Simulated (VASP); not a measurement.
# CdSe (F-43m) under uniaxial stress along [111], part 2 of 2

How do the elastic response and the band edges of CdSe follow uniaxial stress along [111]?

VASP 6.6.1, plane waves and PAW; the level of theory is named at each step.

So far. Step 5 (Band edges, r2SCAN with spin-orbit coupling): The run ends at a pressure of 2.81 GPa, with forces up to 0.023 eV/Å.

### 6. The whole series

Runs beyond LDA use the data sets made with LDA; this shifts their levels slightly, and their total energies have another zero (at TB-mBJ, which has no energy functional, they mean nothing).

The other members went through these steps as far as the tables show, with the same cutoff and, step by step, the same mesh; 43 runs are not shown, of which 1 ended short or failed. The session took 11 core hours (wall time by ranks) on a shared machine.

| strain along the axis (%) | strain across the axis (%) | stress along the axis, tension positive (GPa) | energy above the unstrained row (meV/atom) | gap on the mesh, LDA (eV) |
| --- | --- | --- | --- | --- |
| -2.000 | 0.634 | -1.212 | 2.266 | 0.366 |
| -1.500 | 0.470 | -0.915 | 1.306 | 0.379 |
| -1.000 | 0.306 | -0.615 | 0.613 | 0.394 |
| -0.500 | 0.147 | -0.295 | 0.179 | 0.410 |
| 0 | -0.011 | 0.011 | 0.000 | 0.426 |
| 0.500 | -0.173 | 0.324 | 0.104 | 0.412 |
| 1.000 | -0.332 | 0.645 | 0.480 | 0.397 |
| 1.500 | -0.486 | 0.973 | 1.115 | 0.381 |
| 2.000 | -0.642 | 1.308 | 2.032 | 0.364 |

Slopes at zero strain, from cubics through all rows: strain ratio -0.319, stress over strain 63 GPa.

Band edges at TB-mBJ with spin-orbit coupling, counted from the valence-band top at Γ, spin-orbit pairs averaged, with one row partly withheld:

| strain along the axis (%) | gap (eV) | conduction band at Γ (eV) | Δ or X valley along z (eV) | Δ or X valley along x (eV) | L valley along [111] (eV) | L valley along [-111] (eV) | second valence level below the top (eV) | third valence level below the top (eV) |
| --- | --- | --- | --- | --- | --- | --- | --- | --- |
| -2.000 | 1.868 | 1.869 | 3.896 | 3.896 | 3.252 | 3.459 | 0.083 | 0.388 |
| -1.500 | 1.880 | 1.880 | 3.925 | 3.925 | 3.301 | 3.456 | 0.062 | 0.374 |
| -1.000 | 1.890 | 1.890 | 3.949 | 3.949 | 3.350 | 3.453 | 0.041 | 0.360 |
| 0 | 1.906 | 1.906 | 3.986 | 3.986 | 3.445 | 3.444 | 0.000 | 0.337 |
| 0.500 | 1.891 | 1.891 | 3.977 | 3.977 | 3.472 | 3.419 | 0.020 | 0.348 |
| 1.000 | 1.875 | 1.876 | 3.964 | 3.964 | 3.498 | 3.393 | 0.040 | 0.360 |
| 1.500 | 1.859 | 1.859 | 3.948 | 3.948 | ? | 3.367 | 0.058 | 0.374 |
| 2.000 | 1.841 | 1.841 | 3.929 | 3.929 | 3.549 | 3.341 | 0.075 | 0.390 |

Conduction masses, in electron masses:

| strain along the axis (%) | conduction mass at Γ, along the axis | conduction mass at Γ, across it |
| --- | --- | --- |
| -2.000 | 0.177 | 0.165 |
| -1.500 | 0.175 | 0.166 |
| -1.000 | 0.173 | 0.167 |
| 0 | 0.168 | 0.169 |
| 0.500 | 0.167 | 0.170 |
| 1.000 | 0.164 | 0.171 |
| 1.500 | 0.163 | 0.172 |
| 2.000 | 0.161 | 0.172 |

Band edges at r2SCAN with spin-orbit coupling, counted from the valence-band top at Γ, spin-orbit pairs averaged:

| strain along the axis (%) | gap (eV) | conduction band at Γ (eV) | Δ or X valley along z (eV) | Δ or X valley along x (eV) | L valley along [111] (eV) | L valley along [-111] (eV) | second valence level below the top (eV) | third valence level below the top (eV) |
| --- | --- | --- | --- | --- | --- | --- | --- | --- |
| -2.000 | 0.998 | 1.000 | 3.201 | 3.201 | 2.577 | 2.813 | 0.087 | 0.411 |
| -1.500 | 1.010 | 1.010 | 3.228 | 3.228 | 2.631 | 2.808 | 0.065 | 0.396 |
| -1.000 | 1.020 | 1.020 | 3.252 | 3.252 | 2.685 | 2.803 | 0.043 | 0.382 |
| -0.500 | 1.029 | 1.029 | 3.273 | 3.273 | 2.738 | 2.797 | 0.022 | 0.369 |
| 0 | 1.036 | 1.036 | 3.289 | 3.289 | 2.791 | 2.791 | 0.000 | 0.357 |
| 0.500 | 1.020 | 1.021 | 3.279 | 3.279 | 2.823 | 2.763 | 0.022 | 0.369 |
| 1.000 | 1.004 | 1.004 | 3.266 | 3.266 | 2.854 | 2.734 | 0.042 | 0.382 |
| 1.500 | 0.986 | 0.986 | 3.250 | 3.250 | 2.884 | 2.705 | 0.062 | 0.397 |
| 2.000 | 0.967 | 0.968 | 3.230 | 3.230 | 2.914 | 2.676 | 0.080 | 0.414 |

Conduction masses, in electron masses:

| strain along the axis (%) | conduction mass at Γ, along the axis | conduction mass at Γ, across it |
| --- | --- | --- |
| -2.000 | 0.099 | 0.096 |
| -1.500 | 0.098 | 0.096 |
| -1.000 | 0.098 | 0.096 |
| -0.500 | 0.097 | 0.096 |
| 0 | 0.096 | 0.096 |
| 0.500 | 0.095 | 0.096 |
| 1.000 | 0.094 | 0.096 |
| 1.500 | 0.094 | 0.096 |
| 2.000 | 0.093 | 0.096 |

### 7. A fit to the known rows

The quantity to fit is the splitting of the L valleys ([111] less [-111]) at TB-mBJ with spin-orbit coupling: -0.206, -0.155, -0.103, 0.001, 0.053, 0.105, 0.207 eV in the rows shown.

A least-squares parabola through the 7 rows shown, with d the strain along the axis less the strain across it, in %: E = 2.23e-5 d² + 0.07850 d − 6.79e-5 (eV), r.m.s. residual 1.9e-4 eV.

For the withheld row, d = 1.986, the fit gives 0.1559 eV.

### 8. The withheld row

The calculation gives 0.1563 eV, so the prediction is 0.0004 eV too low.

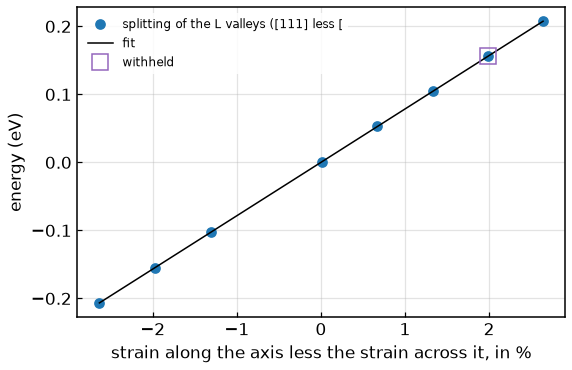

The rows, the fit and the withheld row.

The splitting is Ξu times 8/9 of d, with d as a fraction, so the linear term gives Ξu = 8.8 eV.

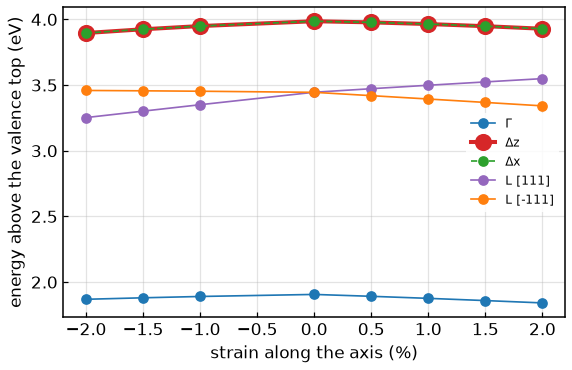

Conduction valleys at TB-mBJ with spin-orbit coupling.

### 9. What came out

```yaml
poisson_ratio: 0.319
young_s_modulus_along_the_axis: 63 GPa
gap_of_the_unstrained_cell_tb_mbj_with_spin_orbit_coupling: 1.91 eV
gap_of_the_unstrained_cell_r2scan_with_spin_orbit_coupling: 1.04 eV
shear_deformation_potential_u_of_the_l_valleys: 8.8 eV
error_of_the_predicted_row: -0.4 meV
```

In words: As a check, the curvature of the energy gives 63 GPa for the same modulus (energy per volume = E/2 × strain²), 1 % from the slope of the stress. At TB-mBJ with spin-orbit coupling the lowest conduction valley is Γ throughout, and the gap runs between 1.84 and 1.91 eV. At r2SCAN with spin-orbit coupling the lowest conduction valley is Γ throughout, and the gap runs between 0.97 and 1.04 eV. Hole masses are left out throughout, since the top bands are degenerate or cross in many series; of conduction masses, those of the Γ, L and (for Si and Ge under (001) strain) Δ valleys are kept where they change by under an eighth between rows. TB-mBJ is a potential fitted for gaps; it has no energy functional, so its total energies and forces mean nothing, and its bands tend to come out too narrow. r2SCAN opens gaps somewhat over GGA but leaves them below measured values as a rule. Δ or X levels are the lowest on their line, refined by a parabola unless they lie at X; the gap is read from all points sampled and can differ from the lowest valley by some meV, or by tens of meV where strain moves the valence top off Γ. Temperature, zero-point motion and excitons are left out.

Wall times in the study that this comes from, which may hold more runs than are used here (VASP, CdSe, 2 atoms, cutoff 450 eV), on shared hosts:

| run | level | k-mesh | hardware | runs | wall time |
| --- | --- | --- | --- | --- | --- |
| cell relaxation | LDA | 9×9×9 | 12 MPI ranks of Intel Xeon Platinum 8375C at 2.90GHz (Ice Lake) | 2 | 5.6 to 12 s each |
| relaxation of atoms | LDA | 9×9×9 | 3 MPI ranks of Intel Xeon Platinum 8375C at 2.90GHz (Ice Lake) | 27 | 10 to 52 s each |
| SCF and bands | TB-mBJ, spin-orbit | 7×7×7 | 3 MPI ranks of Intel Xeon Platinum 8375C at 2.90GHz (Ice Lake) | 8 | 7.9 to 14 min each |
| SCF and bands | r2SCAN, spin-orbit | 7×7×7 | 3 MPI ranks of Intel Xeon Platinum 8375C at 2.90GHz (Ice Lake) | 9 | 7.6 to 9.8 min each |
| SCF and bands (not converged) | TB-mBJ, spin-orbit | 7×7×7 | 3 MPI ranks of Intel Xeon Platinum 8375C at 2.90GHz (Ice Lake) | 1 | 30 min |

[Lines on the potential files, build, host, timing and source positions are cut from VASP's logs without a mark.]

[Logs are printed without paths, hosts, clocks, repeated set-up lines and the standing remarks that a program may print on its own settings, such as how far it seeks lower states.]

[Hosts, paths, dates, database ids (printed as entryN), source tags and the programs' standing remarks are cut or masked in the printed files.]

[In band tables of VASP the shares of atoms and orbitals are scaled to a sum of 1 inside the atoms' spheres.]
